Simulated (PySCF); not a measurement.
# GeH3Br: property calculation

- system: GeH3Br
- method: CCSD/6-31G*, RHF (PySCF 2.14.0)

The geometry comes from this level: PBE0-D4/def2-TZVP.

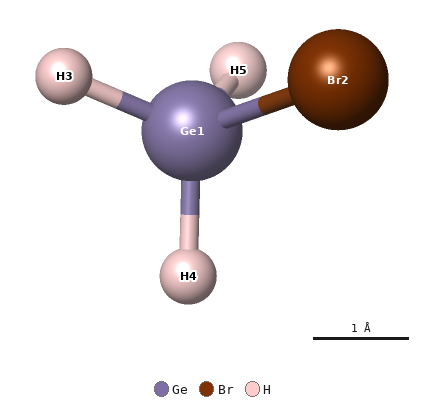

**Figure 1.** The structure as given in the input (ball-and-stick view, seen at a tilt; atoms are numbered from 1 in the order of the input). Sticks mark near contacts.

**The input (input.py)**
```python
# [GeH3][Br]
import numpy
from pyscf import gto, scf, cc, lo

mol = gto.Mole()
mol.atom = 'start.xyz'
mol.spin = 0
mol.max_memory = 1860
mol.basis = '6-31g*'
mol.verbose = 3
mol.charge = 0
mol.build()

hf = scf.RHF(mol)
hf.conv_tol = 1e-06
hf.kernel()

mycc = cc.CCSD(hf)
mycc.kernel()
energy = mycc.e_tot
print('Final energy', energy)
hf.analyze()
quad = hf.quad_moment()
occ = hf.mo_coeff[:, hf.mo_occ > 0]
iaos = lo.vec_lowdin(lo.iao.iao(mol, occ), hf.get_ovlp())
c = iaos.T @ hf.get_ovlp() @ occ
pop_iao, q_iao = scf.hf.mulliken_pop(lo.iao.reference_mol(mol), (c * hf.mo_occ[hf.mo_occ > 0]) @ c.T, numpy.eye(c.shape[0]), verbose=0)
print('IAO charges', numpy.round(q_iao, 4))
dm_corr = mycc.make_rdm1(ao_repr=True)
dip_corr = hf.dip_moment(mol, dm_corr)
```

**File start.xyz**
```
5
BrGeH3
Ge     0.139040     0.013690    -0.129150
Br    -1.548450    -0.152490     1.438270
H      0.128210     1.452190    -0.655100
H     -0.172230    -0.995930    -1.238090
H      1.453450    -0.317450     0.584070
```

Launched with:
```bash
OMP_NUM_THREADS=1 python input.py
```

**The program's output**
```
converged SCF energy = -4648.95525903434
E(CCSD) = -4649.510554547611  E_corr = -0.5552955132680872
Final energy -4649.510554547611
**** MO energy ****
MO #1   energy= -490.002732450743  occ= 2
MO #2   energy= -405.288134925689  occ= 2
MO #3   energy= -65.1819353490218  occ= 2
MO #4   energy= -58.5403590038791  occ= 2
MO #5   energy= -58.5392905032732  occ= 2
MO #6   energy= -58.53929050148    occ= 2
MO #7   energy= -52.2241804434687  occ= 2
MO #8   energy= -46.3148595249912  occ= 2
MO #9   energy= -46.3138349339696  occ= 2
MO #10  energy= -46.3138348837709  occ= 2
MO #11  energy= -9.84078910635722  occ= 2
MO #12  energy= -7.45211862223187  occ= 2
MO #13  energy= -7.44562007009014  occ= 2
MO #14  energy= -7.44562006136933  occ= 2
MO #15  energy= -7.25077454869058  occ= 2
MO #16  energy= -5.22682961950434  occ= 2
MO #17  energy= -5.22383913052757  occ= 2
MO #18  energy= -5.22383909671411  occ= 2
MO #19  energy= -3.17182333765271  occ= 2
MO #20  energy= -3.16913394382743  occ= 2
MO #21  energy= -3.16913393383052  occ= 2
MO #22  energy= -3.16233908441432  occ= 2
MO #23  energy= -3.16233908437836  occ= 2
MO #24  energy= -1.67965088311278  occ= 2
MO #25  energy= -1.67737041062019  occ= 2
MO #26  energy= -1.67737036343216  occ= 2
MO #27  energy= -1.67273352565052  occ= 2
MO #28  energy= -1.67273349255987  occ= 2
MO #29  energy= -1.00301569318991  occ= 2
MO #30  energy= -0.739076160015866 occ= 2
MO #31  energy= -0.511211640831243 occ= 2
MO #32  energy= -0.511208175094473 occ= 2
MO #33  energy= -0.473906814945024 occ= 2
MO #34  energy= -0.408536522886146 occ= 2
MO #35  energy= -0.408536117945032 occ= 2
MO #36  energy= 0.0888902744944344 occ= 0
MO #37  energy= 0.168227049478205  occ= 0
MO #38  energy= 0.168229116896742  occ= 0
MO #39  energy= 0.188246145242672  occ= 0
MO #40  energy= 0.238281850109297  occ= 0
MO #41  energy= 0.301906792069661  occ= 0
MO #42  energy= 0.301908469894703  occ= 0
MO #43  energy= 0.317206075151517  occ= 0
MO #44  energy= 0.454673702199821  occ= 0
MO #45  energy= 0.514696431367231  occ= 0
MO #46  energy= 0.514696673155143  occ= 0
MO #47  energy= 0.551422425533276  occ= 0
MO #48  energy= 0.551422758482752  occ= 0
MO #49  energy= 0.597150081161592  occ= 0
MO #50  energy= 0.747695728095091  occ= 0
MO #51  energy= 0.747697102826357  occ= 0
MO #52  energy= 0.815541210200435  occ= 0
MO #53  energy= 0.836171869918241  occ= 0
MO #54  energy= 0.836172179333852  occ= 0
MO #55  energy= 0.967441530495077  occ= 0
MO #56  energy= 0.967442470455106  occ= 0
MO #57  energy= 1.12638807603061   occ= 0
MO #58  energy= 1.37447695353631   occ= 0
MO #59  energy= 1.37448206477283   occ= 0
MO #60  energy= 1.40696457283488   occ= 0
MO #61  energy= 3.76403173230131   occ= 0
MO #62  energy= 3.76403239667707   occ= 0
MO #63  energy= 3.87745717780742   occ= 0
MO #64  energy= 3.8774587106412    occ= 0
MO #65  energy= 3.91715336328104   occ= 0
MO #66  energy= 5.32479140283888   occ= 0
MO #67  energy= 5.32479142155054   occ= 0
MO #68  energy= 5.3649734245319    occ= 0
MO #69  energy= 5.36497344372102   occ= 0
MO #70  energy= 5.5012738164853    occ= 0
 ** Mulliken atomic charges  **
charge of    0Ge =      0.55156
charge of    1Br =     -0.31730
charge of    2H =     -0.07809
charge of    3H =     -0.07809
charge of    4H =     -0.07809
Dipole moment(X, Y, Z, Debye):  1.78163,  0.17542, -1.65490
Traceless quadrupole moment (Debye*A):

IAO charges [ 0.6581 -0.3118 -0.1155 -0.1155 -0.1155]
Dipole moment(X, Y, Z, Debye):  1.65173,  0.16263, -1.53424
```

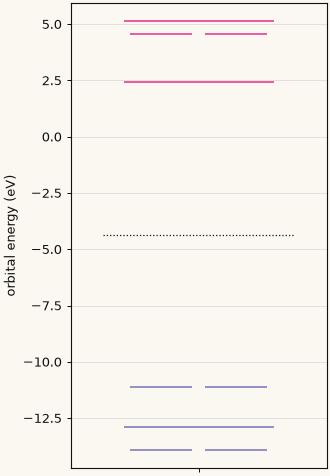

**Figure 2.** Orbital energies near the frontier (SCF reference); the dotted line parts filled from empty levels, and levels within 0.02 eV of each other stand side by side. Highest filled −11.12 eV, lowest empty 2.42 eV, 13.54 eV apart.

**Summary**

```tsv
quantity	value
outcome	converged
total energy	−4649.510555 hartree
SCF energy	−4648.955259 hartree
correlation energy	−0.555296 hartree
basis functions	70
T1 diagnostic	0.006
HOMO of the SCF reference	−11.12 eV
LUMO of the SCF reference	2.42 eV
hardware	1 thread of Intel Xeon (Granite Rapids), 96 GiB of memory available, shared host
wall time	18 s
peak memory	0.46 GiB
```
